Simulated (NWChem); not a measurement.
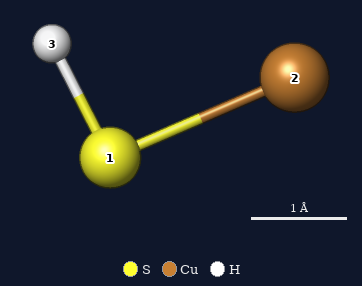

**Figure 1.** The input geometry (ball-and-stick view, seen on its broad side; atoms are numbered from 1 in the order of the input). Sticks mark near contacts.

CuHS: single-point calculation (part 1 of 2)

System: CuHS.
Method: wB97X-D3/STO-3G, RKS, dispersion own D3(0) (NWChem 7.3.0).

The run did not end well.

Input file
```
START test
TITLE "CuHS energy"
memory 2200 mb
GEOMETRY units atomic noautosym nocenter noautoz
 S     -3.78555606     8.32031295     4.04860594
 Cu    -0.75847937     8.10284327     1.44121853
 H     -5.52504896     7.61733483     2.33093938
 bqC     -2.134238     1.047135    -1.096438
 bqC      0.297840     0.503272    -0.845482
 bqC      1.407676    -1.027217     1.240397
 bqH     -3.523942     0.383085     0.259629
 bqH     -2.826067     2.172845    -2.661131
 bqH      1.619514     1.212297    -2.253139
 bqH      2.384097    -2.693389     0.499436
 bqH      2.816467     0.063155     2.291841
 bqH     -0.041366    -1.661220     2.564906
END
BASIS spherical bse
 S library STO-3G
 Cu library STO-3G
 H library STO-3G
 bqC library C STO-3G
 bqH library H STO-3G
END
DFT
 xc wb97x-d3
 grid fine
 convergence energy 1e-08
 iterations 100
 mulliken
 print low
END
TASK dft
```

Launch command:
```bash
nwchem test.nw > test.out
```

Log
```
Northwest Computational Chemistry Package (NWChem) 7.3.0
             --------------------------------------------------------

           Job information
           ---------------

    nwchem branch   = 7.3.0
    use scalapack   = T
    input           = test.nw
    prefix          = test.
    data base       = ./test.db
    status          = startup
    nproc           =        1

           Memory information
           ------------------

    heap     =     72089596 doubles =      550.0 Mbytes
    stack    =     72089601 doubles =      550.0 Mbytes
    global   =    144179200 doubles =     1100.0 Mbytes (distinct from heap & stack)
    total    =    288358397 doubles =     2200.0 Mbytes
    verify   = yes
    hardfail = no

           Directory information
           ---------------------

  0 permanent = .
  0 scratch   = .

                                NWChem Input Module
                                -------------------

                                    CuHS energy
                                    -----------

                             Geometry "geometry" -> ""
                             -------------------------

 Output coordinates in a.u. (scale by  1.000000000 to convert to a.u.)

  No.       Tag          Charge          X              Y              Z
 ---- ---------------- ---------- -------------- -------------- --------------
    1 S                   16.0000    -3.78555606     8.32031295     4.04860594
    2 Cu                  29.0000    -0.75847937     8.10284327     1.44121853
    3 H                    1.0000    -5.52504896     7.61733483     2.33093938
    4 bqC                  0.0000    -2.13423800     1.04713500    -1.09643800
    5 bqC                  0.0000     0.29784000     0.50327200    -0.84548200
    6 bqC                  0.0000     1.40767600    -1.02721700     1.24039700
    7 bqH                  0.0000    -3.52394200     0.38308500     0.25962900
    8 bqH                  0.0000    -2.82606700     2.17284500    -2.66113100
    9 bqH                  0.0000     1.61951400     1.21229700    -2.25313900
   10 bqH                  0.0000     2.38409700    -2.69338900     0.49943600
   11 bqH                  0.0000     2.81646700     0.06315500     2.29184100
   12 bqH                  0.0000    -0.04136600    -1.66122000     2.56490600

      Atomic Mass
      -----------

      S                 31.972070
      Cu                62.929800
      H                  1.007825

 Effective nuclear repulsion energy (a.u.)     128.2085952743

            Nuclear Dipole moment (a.u.)
            ----------------------------
        X                 Y               Z
 ---------------- ---------------- ----------------
   -88.0898476500   375.7247968600   108.9039717900

            XYZ format geometry
            -------------------
    12
 geometry
 S                    -2.00323014     4.40292032     2.14243015
 Cu                   -0.40137003     4.28784031     0.76266006
 H                    -2.92373021     4.03092029     1.23348009
 bqC                  -1.12939019     0.55412002    -0.58021004
 bqC                   0.15761015     0.26632009    -0.44740984
 bqC                   0.74491011    -0.54357987     0.65638987
 bqH                  -1.86478993     0.20271987     0.13738976
 bqH                  -1.49549036     1.14982014    -1.40820998
 bqH                   0.85700996     0.64151999    -1.19230990
 bqH                   1.26160989    -1.42528018     0.26429017
 bqH                   1.49041026     0.03342019     1.21279012
 bqH                  -0.02188995    -0.87907983     1.35728990

 ==============================================================================
                                internuclear distances
 ------------------------------------------------------------------------------
       center one      |      center two      | atomic units |       a.u.
 ------------------------------------------------------------------------------
    2 Cu               |   1 S                |     4.00112  |     4.00112
    3 H                |   1 S                |     2.54370  |     2.54370
    5 bqC              |   4 bqC              |     2.50475  |     2.50475
    6 bqC              |   4 bqC              |     4.72323  |     4.72323
    6 bqC              |   5 bqC              |     2.81514  |     2.81514
    7 bqH              |   4 bqC              |     2.05211  |     2.05211
    7 bqH              |   5 bqC              |     3.98017  |     3.98017
    7 bqH              |   6 bqC              |     5.22223  |     5.22223
    8 bqH              |   4 bqC              |     2.04795  |     2.04795
    8 bqH              |   5 bqC              |     3.98031  |     3.98031
    8 bqH              |   6 bqC              |     6.58687  |     6.58687
    8 bqH              |   7 bqH              |     3.49587  |     3.49587
    9 bqH              |   4 bqC              |     3.93140  |     3.93140
    9 bqH              |   5 bqC              |     2.05695  |     2.05695
    9 bqH              |   6 bqC              |     4.15513  |     4.15513
    9 bqH              |   7 bqH              |     5.78418  |     5.78418
    9 bqH              |   8 bqH              |     4.56643  |     4.56643
   10 bqH              |   4 bqC              |     6.07895  |     6.07895
   10 bqH              |   5 bqC              |     4.04721  |     4.04721
   10 bqH              |   6 bqC              |     2.06847  |     2.06847
   10 bqH              |   7 bqH              |     6.66537  |     6.66537
   10 bqH              |   8 bqH              |     7.79841  |     7.79841
   10 bqH              |   9 bqH              |     4.83897  |     4.83897
   11 bqH              |   4 bqC              |     6.07932  |     6.07932
   11 bqH              |   5 bqC              |     4.04722  |     4.04722
   11 bqH              |   6 bqC              |     2.06861  |     2.06861
   11 bqH              |   7 bqH              |     6.66581  |     6.66581
   11 bqH              |   8 bqH              |     7.79878  |     7.79878
   11 bqH              |   9 bqH              |     4.83840  |     4.83840
   11 bqH              |  10 bqH              |     3.31635  |     3.31635
   12 bqH              |   4 bqC              |     5.01206  |     5.01206
   12 bqH              |   5 bqC              |     4.05350  |     4.05350
   12 bqH              |   6 bqC              |     2.06301  |     2.06301
   12 bqH              |   7 bqH              |     4.64993  |     4.64993
   12 bqH              |   8 bqH              |     7.05451  |     7.05451
   12 bqH              |   9 bqH              |     5.85057  |     5.85057
   12 bqH              |  10 bqH              |     3.34879  |     3.34879
   12 bqH              |  11 bqH              |     3.34892  |     3.34892
 ------------------------------------------------------------------------------
                         number of included internuclear distances:         38
 ==============================================================================

 ==============================================================================
                                 internuclear angles
 ------------------------------------------------------------------------------
        center 1       |       center 2       |       center 3       |  degrees
 ------------------------------------------------------------------------------
    2 Cu               |   1 S                |   3 H                |    93.57
    4 bqC              |   5 bqC              |   6 bqC              |   125.11
    5 bqC              |   4 bqC              |   7 bqH              |   121.41
    5 bqC              |   4 bqC              |   8 bqH              |   121.60
    4 bqC              |   5 bqC              |   9 bqH              |   118.72
    4 bqC              |   5 bqC              |  10 bqH              |   134.86
    4 bqC              |   5 bqC              |  11 bqH              |   134.87
    4 bqC              |   5 bqC              |  12 bqH              |    96.83
    6 bqC              |   4 bqC              |   7 bqH              |    92.22
    6 bqC              |   4 bqC              |   8 bqH              |   150.78
    4 bqC              |   9 bqH              |   6 bqC              |    71.42
    4 bqC              |   6 bqC              |  10 bqH              |   122.04
    4 bqC              |   6 bqC              |  11 bqH              |   122.05
    4 bqC              |   6 bqC              |  12 bqH              |    85.75
    7 bqH              |   4 bqC              |   8 bqH              |   117.00
    7 bqH              |   4 bqC              |   9 bqH              |   148.72
    7 bqH              |   4 bqC              |  10 bqH              |    97.51
    7 bqH              |   4 bqC              |  11 bqH              |    97.52
    4 bqC              |   7 bqH              |  12 bqH              |    87.86
    8 bqH              |   4 bqC              |   9 bqH              |    94.28
    8 bqH              |   4 bqC              |  10 bqH              |   142.18
    8 bqH              |   4 bqC              |  11 bqH              |   142.18
    8 bqH              |   4 bqC              |  12 bqH              |   175.01
    4 bqC              |   9 bqH              |  10 bqH              |    87.11
    4 bqC              |   9 bqH              |  11 bqH              |    87.13
    9 bqH              |   4 bqC              |  12 bqH              |    80.73
    4 bqC              |  10 bqH              |  11 bqH              |    74.18
    4 bqC              |  12 bqH              |  10 bqH              |    91.06
    4 bqC              |  12 bqH              |  11 bqH              |    91.06
    4 bqC              |   5 bqC              |   6 bqC              |   125.11
    5 bqC              |   4 bqC              |   7 bqH              |   121.41
    5 bqC              |   4 bqC              |   8 bqH              |   121.60
    4 bqC              |   5 bqC              |   9 bqH              |   118.72
    4 bqC              |   5 bqC              |  10 bqH              |   134.86
    4 bqC              |   5 bqC              |  11 bqH              |   134.87
    4 bqC              |   5 bqC              |  12 bqH              |    96.83
    6 bqC              |   5 bqC              |   7 bqH              |    99.00
    6 bqC              |   5 bqC              |   8 bqH              |   151.10
    6 bqC              |   5 bqC              |   9 bqH              |   116.18
    5 bqC              |   6 bqC              |  10 bqH              |   111.01
    5 bqC              |   6 bqC              |  11 bqH              |   111.01
    5 bqC              |   6 bqC              |  12 bqH              |   111.46
    5 bqC              |   7 bqH              |   8 bqH              |    63.95
    7 bqH              |   5 bqC              |   9 bqH              |   144.82
    7 bqH              |   5 bqC              |  10 bqH              |   112.26
    7 bqH              |   5 bqC              |  11 bqH              |   112.27
    7 bqH              |   5 bqC              |  12 bqH              |    70.73
    8 bqH              |   5 bqC              |   9 bqH              |    92.72
    8 bqH              |   5 bqC              |  10 bqH              |   152.56
    8 bqH              |   5 bqC              |  11 bqH              |   152.58
    8 bqH              |   5 bqC              |  12 bqH              |   122.83
    9 bqH              |   5 bqC              |  10 bqH              |    99.70
    9 bqH              |   5 bqC              |  11 bqH              |    99.68
    9 bqH              |   5 bqC              |  12 bqH              |   144.45
    5 bqC              |  10 bqH              |  11 bqH              |    65.81
    5 bqC              |  10 bqH              |  12 bqH              |    65.68
    5 bqC              |  11 bqH              |  12 bqH              |    65.68
    6 bqC              |   5 bqC              |   4 bqC              |   125.11
    6 bqC              |   4 bqC              |   7 bqH              |    92.22
    6 bqC              |   4 bqC              |   8 bqH              |   150.78
    6 bqC              |   9 bqH              |   4 bqC              |    71.42
    4 bqC              |   6 bqC              |  10 bqH              |   122.04
    4 bqC              |   6 bqC              |  11 bqH              |   122.05
    4 bqC              |   6 bqC              |  12 bqH              |    85.75
    6 bqC              |   5 bqC              |   7 bqH              |    99.00
    6 bqC              |   5 bqC              |   8 bqH              |   151.10
    6 bqC              |   5 bqC              |   9 bqH              |   116.18
    5 bqC              |   6 bqC              |  10 bqH              |   111.01
    5 bqC              |   6 bqC              |  11 bqH              |   111.01
    5 bqC              |   6 bqC              |  12 bqH              |   111.46
    6 bqC              |   7 bqH              |   8 bqH              |    96.12
    7 bqH              |   6 bqC              |   9 bqH              |    75.21
    7 bqH              |   6 bqC              |  10 bqH              |   126.59
    7 bqH              |   6 bqC              |  11 bqH              |   126.60
    6 bqC              |  12 bqH              |   7 bqH              |    94.17
    6 bqC              |   9 bqH              |   8 bqH              |    97.98
    8 bqH              |   6 bqC              |  10 bqH              |   118.85
    8 bqH              |   6 bqC              |  11 bqH              |   118.86
    8 bqH              |   6 bqC              |  12 bqH              |    94.48
    9 bqH              |   6 bqC              |  10 bqH              |    96.25
    9 bqH              |   6 bqC              |  11 bqH              |    96.23
    9 bqH              |   6 bqC              |  12 bqH              |   137.84
   10 bqH              |   6 bqC              |  11 bqH              |   106.57
   10 bqH              |   6 bqC              |  12 bqH              |   108.30
   11 bqH              |   6 bqC              |  12 bqH              |   108.30
    7 bqH              |   4 bqC              |   5 bqC              |   121.41
    7 bqH              |   4 bqC              |   6 bqC              |    92.22
    7 bqH              |   4 bqC              |   8 bqH              |   117.00
    7 bqH              |   4 bqC              |   9 bqH              |   148.72
    7 bqH              |   4 bqC              |  10 bqH              |    97.51
    7 bqH              |   4 bqC              |  11 bqH              |    97.52
    4 bqC              |   7 bqH              |  12 bqH              |    87.86
    7 bqH              |   5 bqC              |   6 bqC              |    99.00
    5 bqC              |   7 bqH              |   8 bqH              |    63.95
    7 bqH              |   5 bqC              |   9 bqH              |   144.82
    7 bqH              |   5 bqC              |  10 bqH              |   112.26
    7 bqH              |   5 bqC              |  11 bqH              |   112.27
    7 bqH              |   5 bqC              |  12 bqH              |    70.73
    6 bqC              |   7 bqH              |   8 bqH              |    96.12
    7 bqH              |   6 bqC              |   9 bqH              |    75.21
    7 bqH              |   6 bqC              |  10 bqH              |   126.59
    7 bqH              |   6 bqC              |  11 bqH              |   126.60
    7 bqH              |  12 bqH              |   6 bqC              |    94.17
    7 bqH              |   8 bqH              |   9 bqH              |    90.69
    8 bqH              |   7 bqH              |  10 bqH              |    95.13
    8 bqH              |   7 bqH              |  11 bqH              |    95.13
    8 bqH              |   7 bqH              |  12 bqH              |   119.33
    7 bqH              |   9 bqH              |  10 bqH              |    77.15
    7 bqH              |   9 bqH              |  11 bqH              |    77.17
    9 bqH              |   7 bqH              |  12 bqH              |    67.20
    7 bqH              |  10 bqH              |  11 bqH              |    75.60
    7 bqH              |  12 bqH              |  10 bqH              |   111.85
```

The NWChem run behind this (3 atoms in its input) was stopped at its time limit after 71 s of wall time on one thread of Intel Xeon Platinum 8488C (Sapphire Rapids). The host was shared with other jobs.
